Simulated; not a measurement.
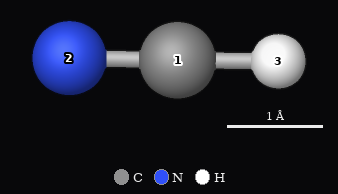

Fig. 1: The structure (ball-and-stick view, seen at an oblique angle; atoms are numbered from 1 in the order of the input). Bond lengths as drawn: C–H 1.06 Å and C–N 1.14 Å.

# Single-point calculation, with input and output: CHN

The run: single-point calculation of CHN. Method and program: LC-wPBE/def2-TZVP, RKS.

## Input file
```yaml
crystal:
  periodic: [false, false, false]
  atoms:
    - {symbol: C, position_ang: [0.107530, 4.508580, -1.587830]}
    - {symbol: "N", position_ang: [0.907120, 5.316370, -1.652460]}
    - {symbol: H, position_ang: [-0.645930, 3.761990, -1.533100]}
basis:
  gaussian:
    orbitals: def2-TZVP
    ghost_atoms: [{symbol: N, position_ang: [0.195790, -2.099950, 0.836390]}, {symbol: Ge, position_ang: [0.443760, -0.424820, 0.231710]}, {symbol: H, position_ang: [0.932600, -2.636610, 1.270830]}, {symbol: H, position_ang: [-0.646880, -2.652550, 0.804290]}, {symbol: H, position_ang: [-1.146330, -0.331640, -0.281510]}]
hamiltonian: {xc: {name: LC-wPBE}}
```

Machine: 1 thread of Intel Xeon @ 2.70GHz, 189 GiB of memory available, shared host.

Run as:
```bash
dft run in.yaml --threads 1 --pin off --max-ram 2610MiB --events-out events.jsonl --progress --plain --runs-dir runs
```

## Log
```
Functional definition: LC-wPBE
  name "LC-wPBE"
  parameter omega = 0.4/bohr
  exchange = pbe_x_sr(omega) + exact_x_lr(omega)
  correlation = pbe_c
998 factors; their error is unknown
292 factors; integrals over basis functions are off by at most 4.1e-5 eV
mean field evaluation 1: about -2538.5403 eV, gradient 3.7e1 eV
mean field evaluation 2: about -2537.4302 eV, gradient 4.5e1 eV
mean field evaluation 4: about -2541.2544 eV, gradient 1.1e0 eV
mean field evaluation 8: about -2541.2479 eV, gradient 2.8e-1 eV
mean field -2541.24800802 eV, -93.3891417750 hartree, gradient 1.1e-5 eV, S^2 0.000000; 0 other end points of the search recorded, 0 dependent functions left out
reference -2541.24800802 eV, -93.3891417751 hartree; 7, 7 occupied and 158, 158 virtual orbitals, 998 factors
Total energy: -2541.24800802 eV, -93.3891417751 hartree
```

## Summary

```csv
quantity,value
outcome,converged
total energy,−93.389142 hartree
basis functions,165
SCF solution under orbital rotations,stable
wall time,3.6 s
peak memory,0.18 GiB
```
